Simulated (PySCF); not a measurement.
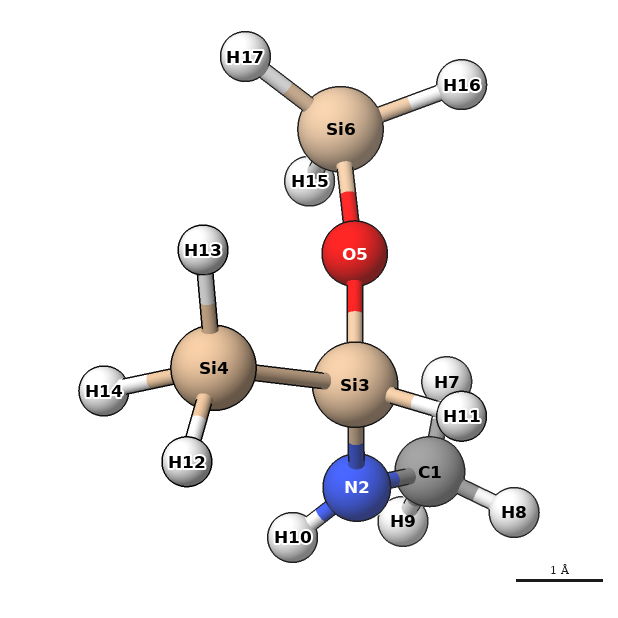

Numbered structure. Geometry: a frame of a GFN2-xTB molecular-dynamics simulation, not a minimum.

Give these bond angles: C1–N2–H10, N2–C1–H7, N2–C1–H8, N2–C1–H9, N2–Si3–Si4, N2–Si3–H11, Si3–O5–Si6, Si4–Si3–O5, Si4–Si3–H11, O5–Si3–H11, O5–Si6–H15, O5–Si6–H17.

```tsv
angle	degrees
C1–N2–H10	107.4
N2–C1–H7	121.5
N2–C1–H8	113.3
N2–C1–H9	113.5
N2–Si3–Si4	123.9
N2–Si3–H11	99.7
Si3–O5–Si6	170.8
Si4–Si3–O5	101.4
Si4–Si3–H11	104.3
O5–Si3–H11	115.4
O5–Si6–H15	97.0
O5–Si6–H17	114.6
```

The PBE0/pcSseg-1 NMR shielding run behind this (17 atoms in its input) took 70 s of wall time on one thread (processor not recorded).
